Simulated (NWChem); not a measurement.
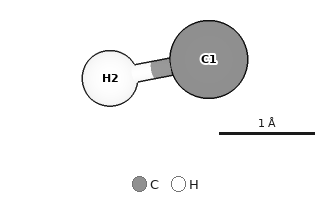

Fig. 1: The structure as given in the input (ball-and-stick view, seen at a tilt; atoms are numbered from 1 in the order of the input). Bond lengths as drawn: C–H 1.12 Å.

CH: energy and gradient calculation

The run: energy and gradient calculation of CH, multiplicity 2. Method and program: HF/STO-3G, UHF (NWChem 7.3.0).

The geometry comes from this level: PBE0-D4/def2-TZVP.

Input file
```python
from ase import Atoms
from ase.calculators.nwchem import NWChem

atoms = Atoms(['C', 'H'], positions=[
    [0.000000, 0.000000, -0.004060],
    [-0.000000, -0.000000, 1.118400],
])

calc = NWChem(
    label='struct',
    theory='scf',
    memory='2200 mb',
    basis='STO-3G',
    basispar='spherical bse',
    scf={'nopen': '1', 'uhf': None, 'thresh': '1e-08', 'maxiter': '80', 'print': 'low'},
)
atoms.calc = calc

forces = atoms.get_forces()
print(f"energy = {atoms.get_potential_energy():.6f} eV")
print("forces (eV/A):")
for s, f in zip(atoms.symbols, forces):
    print(f"{s:2s} {f[0]:10.5f} {f[1]:10.5f} {f[2]:10.5f}")
```

File struct.nwi
```
title "struct"

permanent_dir struct

scratch_dir struct

start struct

geometry units angstrom nocenter noautosym noautoz
  C  0.0000000000000000e+00 0.0000000000000000e+00 -4.0600000000000002e-03
  H  -0.0000000000000000e+00 -0.0000000000000000e+00 1.1184000000000001e+00
end

memory 2200 mb

basis spherical bse noprint
   * library STO-3G
end

scf
  nopen 1
  uhf
  thresh 1e-08
  maxiter 80
  print low
end

task scf gradient
```

Launch command:
```bash
export ASE_NWCHEM_COMMAND="nwchem PREFIX.nwi > PREFIX.nwo"
python run.py
```

What the program printed
```
energy = -1027.772792 eV
forces (eV/A):
C     0.00000   -0.00000   -0.81195
H    -0.00000    0.00000    0.81195
```

File struct.nwo
```
Northwest Computational Chemistry Package (NWChem) 7.3.0
             --------------------------------------------------------

           Job information
           ---------------

    nwchem branch   = 7.3.0
    use scalapack   = T
    input           = struct.nwi
    prefix          = struct.
    data base       = struct/struct.db
    status          = startup
    nproc           =        1

           Memory information
           ------------------

    heap     =     72089598 doubles =      550.0 Mbytes
    stack    =     72089595 doubles =      550.0 Mbytes
    global   =    144179200 doubles =     1100.0 Mbytes (distinct from heap & stack)
    total    =    288358393 doubles =     2200.0 Mbytes
    verify   = yes
    hardfail = no

           Directory information
           ---------------------

  0 permanent = struct
  0 scratch   = struct

                                NWChem Input Module
                                -------------------

                                      struct
                                      ------

 Scaling coordinates for geometry "geometry" by  1.889725989
 (inverse scale =  0.529177249)

                             Geometry "geometry" -> ""
                             -------------------------

 Output coordinates in angstroms (scale by  1.889725989 to convert to a.u.)

  No.       Tag          Charge          X              Y              Z
 ---- ---------------- ---------- -------------- -------------- --------------
    1 C                    6.0000     0.00000000     0.00000000    -0.00406000
    2 H                    1.0000     0.00000000     0.00000000     1.11840000

      Atomic Mass
      -----------

      C                 12.000000
      H                  1.007825

 Effective nuclear repulsion energy (a.u.)       2.8286651587

            Nuclear Dipole moment (a.u.)
            ----------------------------
        X                 Y               Z
 ---------------- ---------------- ----------------
     0.0000000000     0.0000000000     2.0674358205

            XYZ format geometry
            -------------------
     2
 geometry
 C                     0.00000000     0.00000000    -0.00406000
 H                     0.00000000     0.00000000     1.11840000

 ==============================================================================
                                internuclear distances
 ------------------------------------------------------------------------------
       center one      |      center two      | atomic units |  angstroms
 ------------------------------------------------------------------------------
    2 H                |   1 C                |     2.12114  |     1.12246
 ------------------------------------------------------------------------------
                         number of included internuclear distances:          1
 ==============================================================================

                                 NWChem SCF Module
                                 -----------------

                                      struct

  ao basis        = "ao basis"
  functions       =     6
  atoms           =     2
  alpha electrons =     4
  beta  electrons =     3
  charge          =   0.00
  wavefunction    = UHF
  input vectors   = atomic
  output vectors  = struct/struct.movecs
  use symmetry    = F
  symmetry adapt  = F

 Forming initial guess at       0.0s

 Starting SCF solution at       0.0s

       Final UHF  results
       ------------------

         Total SCF energy =    -37.769953763458
      One electron energy =    -56.680194694063
      Two electron energy =     16.081575771937
 Nuclear repulsion energy =      2.828665158668

                       Sz =      0.5000
                 Sz(Sz+1) =      0.7500
                      S^2 =      0.7532

        Time for solution =      0.0s

                              NWChem Gradients Module
                              -----------------------

                         UHF ENERGY GRADIENTS

    atom               coordinates                        gradient
                 x          y          z           x          y          z
   1 C       0.000000   0.000000  -0.007672   -0.000000   0.000000   0.015790
   2 H       0.000000   0.000000   2.113470    0.000000  -0.000000  -0.015790

 Task  times  cpu:        0.0s     wall:        0.0s
 Total times  cpu:        0.1s     wall:        0.1s
```

Key numbers

```csv
quantity,value
outcome,converged
total energy,−37.769954 hartree
basis functions,6
largest force,0.812 eV/Å
⟨S²⟩,0.753
hardware,"1 thread of Intel Xeon (Granite Rapids), 12 GiB of memory available, shared host"
wall time,1 s
peak memory,0.1 GiB
```
